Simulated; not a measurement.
# H6Si3: what the fields show

The calculation's input:

```
crystal:
  periodic: [false, false, false]
  atoms:
    - {symbol: H, position_ang: [-1.026378, -1.194800, -1.121343]}
    - {symbol: Si, position_ang: [-1.124328, -0.766042, 0.893475]}
    - {symbol: Si, position_ang: [-1.264518, 0.351770, -1.001689]}
    - {symbol: Si, position_ang: [1.003602, 0.921799, -0.550392]}
    - {symbol: H, position_ang: [-0.269696, -0.601655, 2.113316]}
    - {symbol: H, position_ang: [-1.862993, -2.044649, 1.107940]}
    - {symbol: H, position_ang: [1.723704, 1.024806, -1.850677]}
    - {symbol: H, position_ang: [1.834492, 0.041017, 0.322190]}
    - {symbol: H, position_ang: [0.986214, 2.267754, 0.087180]}
basis:
  gaussian: {orbitals: def2-TZVPP}
hamiltonian: {xc: pbe0, dispersion: d4}
output: {orbitals: {seedname: orbitals}}
```

Run with:

```sh
dft run in.yaml --threads 2 --pin off --events-out ev --progress --plain --max-ram 4352MiB
```

A transition-state structure; geometry: PBE0-D4/def2-TZVP.

These are results of RKS PBE0-D4/def2-TZVPP, not measurements.

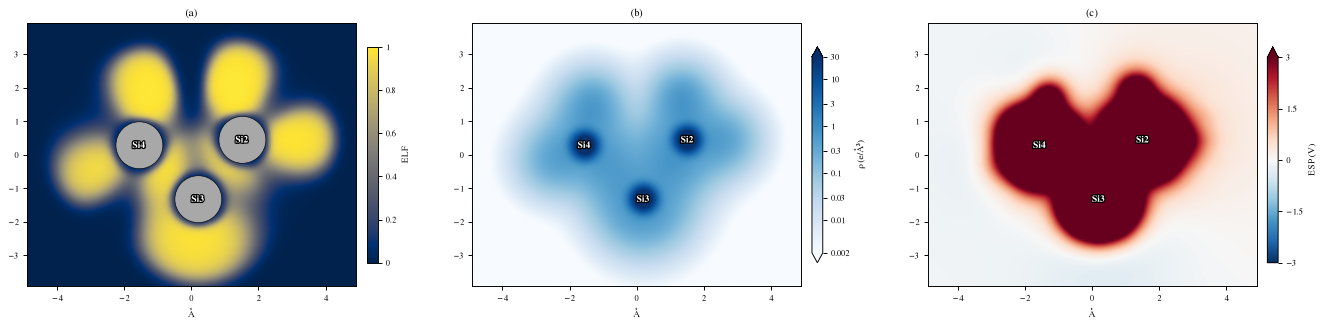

Figure 1. (a) ELF; (b) electron density; (c) electrostatic potential on the plane of atoms Si2, Si3 and Si4. Grey discs cover the atomic cores in the ELF map.

> What does the map show?

Atoms in the plane: Si. Si–Si (2.20 Å): the density is about 0.63 e/Å³ at the midpoint; the ELF peaks at about 0.85 between the atoms (localised, covalent bonding). Si–Si (2.38 Å): ρ is about 0.55 e/Å³ halfway; the ELF peaks at about 0.95 between the atoms (a covalent bond). The ELF also peaks beside Si3, away from the bonds: lone-pair regions. In this plane, outside the dense part of the molecule, the potential is most negative (−0.3 V) near H1, which lies off the plane.

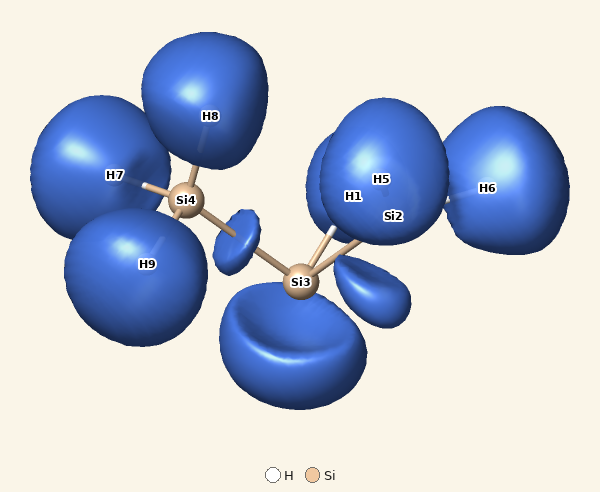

Figure 2. Isosurface of the ELF at 0.9 (blue), seen from one side. Only the valence region is drawn (cores and ρ < 0.01 e/Å³ removed).

> Where are the electrons localised?

The surface consists of one region between bonded Si–Si atoms (shared pairs), six regions around hydrogen nuclei and two lobes on Si, pointing away from the bonds (lone pairs). Profiles from the grid: Si–H (1.49 Å): the ELF climbs to about 1 towards the hydrogen, as it does in any bond to H.

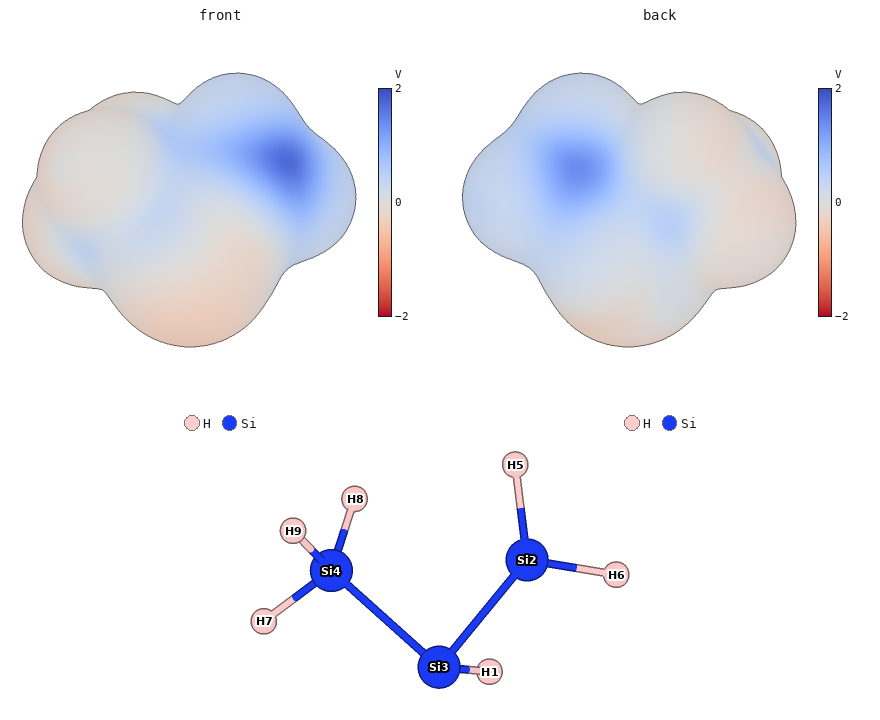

Figure 3. The molecular electrostatic potential painted on the density surface at 0.001 e/bohr³, seen from the front and from behind; the colour scale runs from red (negative) to blue (positive). The bare structure is drawn below in the same view.

> Where is the surface potential most negative and most positive?

The most negative region (about −0.3 V, or −7 kcal/mol for a unit charge) lies over H1, the most positive (about +1.6 V, or +37 kcal/mol for a unit charge) over Si2.

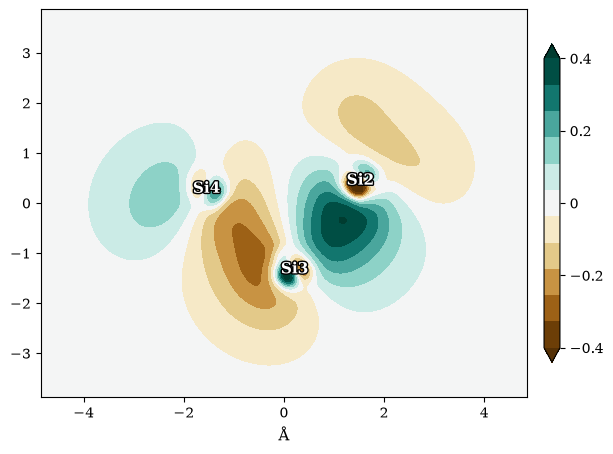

Figure 4. The HOMO−1 on the plane of atoms Si2, Si3 and Si4 (values in Å⁻³ᐟ²; the overall sign is arbitrary).

> What is the character of this orbital?

By Hirshfeld shares it lies mainly on Si3 (about 35 %), Si2 (about 30 %) and Si4 (about 15 %). Its energy is −7.62 eV.

Time and hardware: the PBE0-D4/def2-TZVPP run behind this (9 atoms in its input) needed 3.6 s (wall time) on 2 threads of Arm Neoverse V1. The host was shared, and the program was a development build.
